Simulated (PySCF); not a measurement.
## Excited-state calculation, with input and output: C$_{2}$H$_{7}$As

- system: C$_{2}$H$_{7}$As, SMILES CC[AsH2]
- method: TDDFT PBE0/def2-SVPD, vertical, gas phase, core orbitals frozen in the response (PySCF 2.14.0)

The geometry comes from this level: GFN2-xTB.

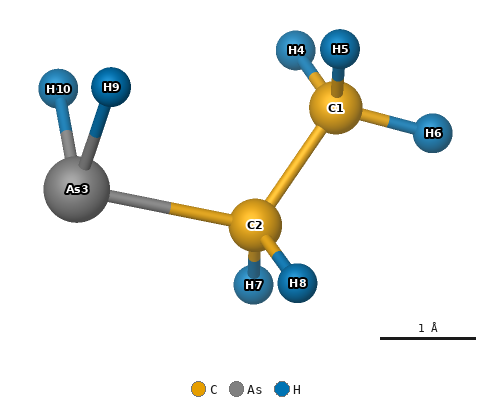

The structure (ball-and-stick view, seen at a tilt; atoms are numbered from 1 in the order of the input). Bond lengths as drawn: As–C 1.98 Å, As–H 1.50 Å, C–C 1.52 Å and C–H 1.09 Å.

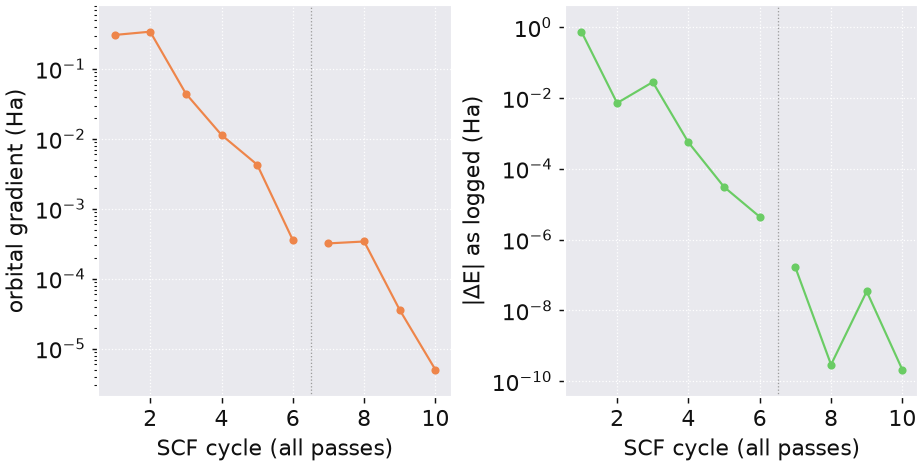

Convergence of the self-consistent field: orbital gradient and size of the energy change against the SCF cycle. The dotted line marks the change from a coarse to the final integration grid. The first 6 cycles use a coarse grid, the final grid takes over at cycle 7, and the field converges after 10 cycles in all.

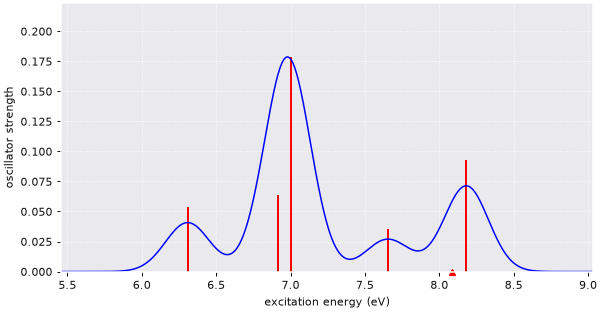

Computed excitations as sticks (degenerate states added up, dark ones marked on the axis), with a Gaussian envelope of 0.35 eV full width at half maximum, scaled to the tallest. Of the 6 states the lowest lies at 6.31 eV (f = 0.053); the strongest line is at 7.00 eV, or 177 nm (f = 0.179).

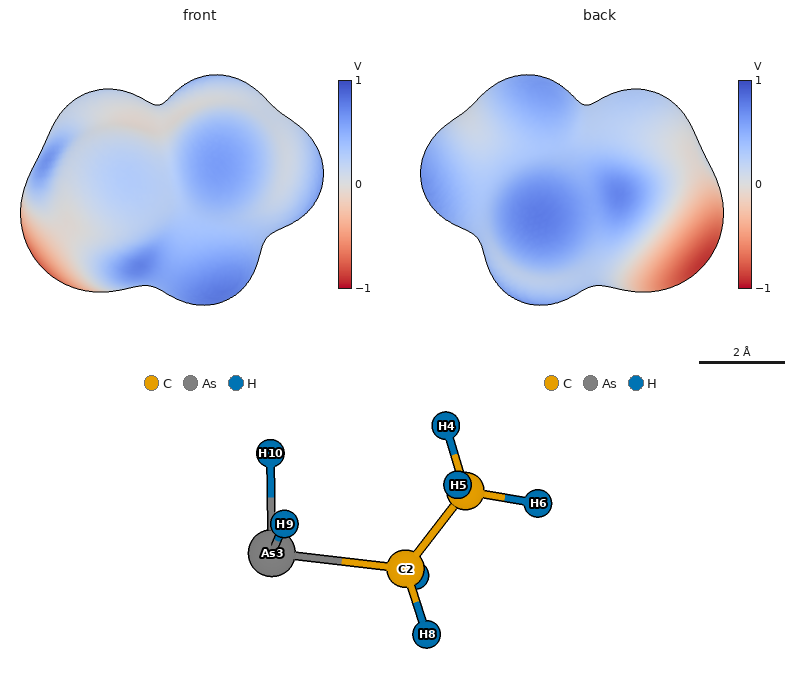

The molecular electrostatic potential painted on the density surface at 0.002 e/bohr³, seen at a tilt and from behind; the colour scale runs from red (negative) to blue (positive). The bare structure is drawn below in the same view.

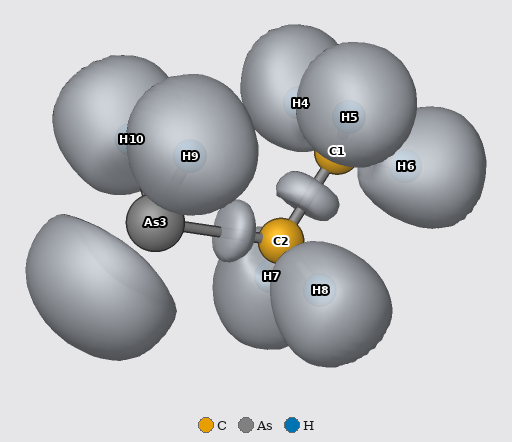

Isosurface of the ELF at 0.8 (grey), seen at an oblique angle. Core shells and regions of very low density are left out.

The input that produced these results follows, with the program's output.

Input file:
```
{"job": {"kind": "uv", "xc": "PBE0", "basis": "def2-SVPD", "nstates": 6, "ntriplets": 2}, "charge": 0, "multiplicity": 1}
C     -0.854342     0.585133    -0.312093
C     -0.182942    -0.767769    -0.134292
As     1.647160    -0.683545     0.627073
H     -0.941546     1.097805     0.645688
H     -0.271350     1.216802    -0.982127
H     -1.853864     0.474612    -0.732054
H     -0.786415    -1.403566     0.521551
H     -0.118233    -1.284545    -1.097262
H      2.086334     0.455563    -0.251103
H      1.284081     0.314166     1.692092
```

The first line tells a small driver script what to run in PySCF; the rest is the geometry in Å.

Launched with:
```bash
OMP_NUM_THREADS=1 python <driver script> task.json out
```

Output:
```
coarse grid: 35000 points
cycle   1  E = -2315.5652136786  dE = -7.512e-01  |g| = 3.071e-01  |ddm| = 3.661e+00
cycle   2  E = -2315.5579672641  dE =  7.246e-03  |g| = 3.421e-01  |ddm| = 8.101e-01
cycle   3  E = -2315.5862915497  dE = -2.832e-02  |g| = 4.455e-02  |ddm| = 4.003e-01
cycle   4  E = -2315.5868513647  dE = -5.598e-04  |g| = 1.142e-02  |ddm| = 6.976e-02
cycle   5  E = -2315.5868821902  dE = -3.083e-05  |g| = 4.292e-03  |ddm| = 1.668e-02
cycle   6  E = -2315.5868866160  dE = -4.426e-06  |g| = 3.583e-04  |ddm| = 5.636e-03
final grid: 73096 points
cycle   7  E = -2315.5869392547  dE = -1.640e-07  |g| = 3.211e-04  |ddm| = 8.817e-03
cycle   8  E = -2315.5869392550  dE = -2.951e-10  |g| = 3.417e-04  |ddm| = 1.269e-03
cycle   9  E = -2315.5869392896  dE = -3.458e-08  |g| = 3.569e-05  |ddm| = 5.254e-04
cycle  10  E = -2315.5869392898  dE = -2.110e-10  |g| = 4.997e-06  |ddm| = 6.340e-05
converged SCF energy = -2315.5869392898

Static polarisability (au): isotropic 58.355, principal 51.556 55.138 68.370

Singlet excitations
state   eV       nm        f      main configurations
  1   6.3081    196.5   0.05339   H->L 0.97
  2   6.9124    179.4   0.06336   H->L+1 0.95
  3   7.0005    177.1   0.17862   H->L+2 0.93
  4   7.6529    162.0   0.03517   H->L+3 0.85, H-1->L 0.10
  5   8.0863    153.3   0.00089   H->L+4 0.95
  6   8.1817    151.5   0.09276   H-1->L 0.86

Triplet excitations (Tamm-Dancoff, eV): 5.3722 5.6687
```

Key numbers:

```json
{"quantity": "outcome", "value": "converged"}
{"quantity": "total energy", "value": "−2315.586939 hartree"}
{"quantity": "HOMO", "value": "−7.17 eV"}
{"quantity": "LUMO", "value": "0.29 eV"}
{"quantity": "dipole moment", "value": "1.09 D"}
{"quantity": "mean polarisability", "value": "58.35 a.u."}
{"quantity": "lowest singlet excitation", "value": "6.31 eV"}
{"quantity": "hardware", "value": "1 CPU thread, shared host"}
{"quantity": "wall time", "value": "9.4 s"}
{"quantity": "peak memory", "value": "0.57 GiB"}
```

Notes:

Spin–orbit coupling is left out, which matters for the heavy atoms.

Hardware: one thread of Intel Xeon Platinum 8488C. The machine was shared with other jobs.
